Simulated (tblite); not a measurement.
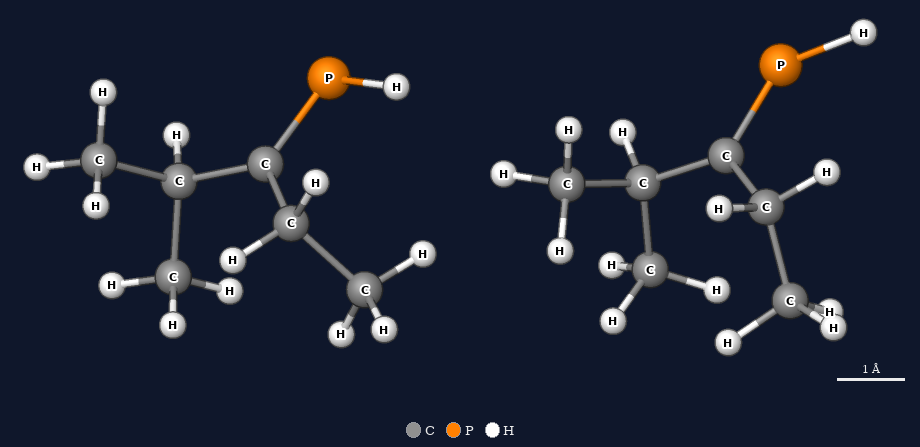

Two geometries of C6H13P, drawn at one scale. One is the start of a relaxation, the other its converged end. A ball-and-stick model, seen at a tilt.

Computed with tblite, GFN2-xTB geometry optimisation, gas phase. 

> Which one is relaxed?

The left one is the relaxed one. The largest move after the best rigid fit is that of an H atom, 1.43 Å. Largest moves by element: H 1.43 Å, C 0.55 Å, P 0.23 Å. Among the contacts that change: H–P 1.479 → 1.404 Å, C–C 1.475 → 1.531 Å, C–H 1.141 → 1.088 Å, C–H 1.128 → 1.098 Å. Among the angles between lasting bonds that change: C–P–H 123.3° → 96.8°, C–C–P 117.0° → 123.3°, C–C–H 115.7° → 110.4°. Among other motions, groups turn about C–C by about 45°, C–C by about 40°, C–C by about 20°. The energy falls by 112.9 kJ/mol in 183 geometry steps.

Cost: the GFN2-xTB geometry optimisation behind this (20 atoms in its input) took 1.4 s on one thread of Arm Neoverse V1, with a peak memory of 0.18 GiB. The host was shared with other jobs, which can slow a run.
